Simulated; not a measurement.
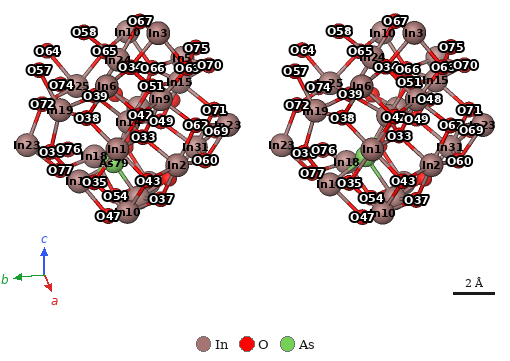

Two geometries of a defect cell of composition In$_{32}$O$_{46}$As (cell charge +1), drawn at one scale. One is the start of a relaxation, the other its converged end. A ball-and-stick model of the atoms within 5.8 Å of the atom that moves most (axes of the cell of the calculation (origin shifted)), seen from a free direction.

These are results of DFT, PBEsol, PAW, plane waves, not measurements. (plane-wave cutoff 420 eV; k-point mesh 1 × 1 × 1; mesh shifted by (0.25, 0.25, 0.25); collinear spin; atoms relaxed in a fixed cell; force threshold 0.03 eV/Å; at most 80 steps)

**Which geometry has the lower energy?**

The right one is the relaxed one. The energy falls by 4.879 eV per cell of the calculation in 5 geometry steps. Largest force component: 4.8 eV/Å at the start, 0.015 eV/Å at the end. The atom that moves furthest is an In atom (0.43 Å along [−2 −2 1]). By element the largest moves are In 0.43 Å, As 0.33 Å, O 0.25 Å. The cell stays as it was. Some distances before and after: As–In 2.172 → 2.547 Å, As–In 2.218 → 2.508 Å, As–In 2.219 → 2.449 Å, As–In 2.171 → 2.361 Å. Bond angles that change, for instance: In–As–In 100.3° → 119.1°, O–In–As 110.5° → 94.0°, O–In–As 167.3° → 152.5°. The program noted that the starting moments weren't kept.

Limits of the set-up: the cell is charged, on a uniform background, and energies carry no finite-size correction.

Time and hardware: the PBEsol relaxation behind this (79 atoms in its input) needed 8.9 s on one NVIDIA GB200 GPU, with 8 threads of Arm Neoverse V2. The command was `dft run in.yaml --threads 8 --pin off --max-ram 118750MiB --runs-dir r --events-out ev --progress --plain --backend cuda --devices 0, --max-vram 170GiB`. The host was shared, and the program was a development build.
